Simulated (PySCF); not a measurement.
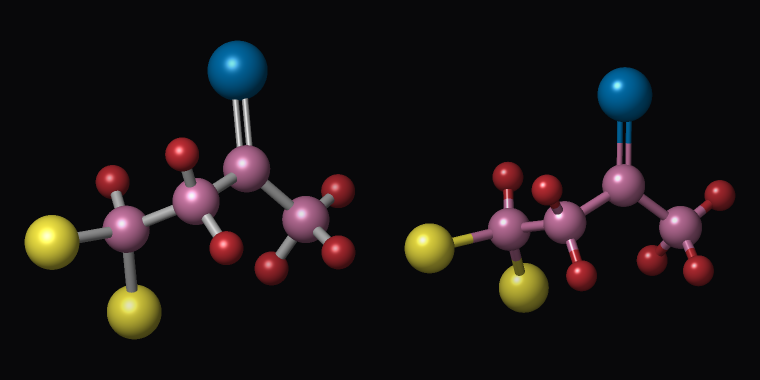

Two views of one molecule. Colours: carbon pink, selenium blue, chlorine yellow, hydrogen red.

Geometry: a frame of a GFN2-xTB molecular-dynamics simulation, not a minimum.

What does the picture show?

Formula C4H6Cl2Se. SMILES: `CC(=[Se])CC(Cl)Cl`. It has no ring. Among its groups: C–Cl bond. Coordination, clear cases only: 1 C trigonal planar; 2 C tetrahedral.

Run time: the PBE0/pcSseg-1 NMR shielding run behind this (13 atoms in its input) took 68 s (wall time) on one thread (processor not recorded).
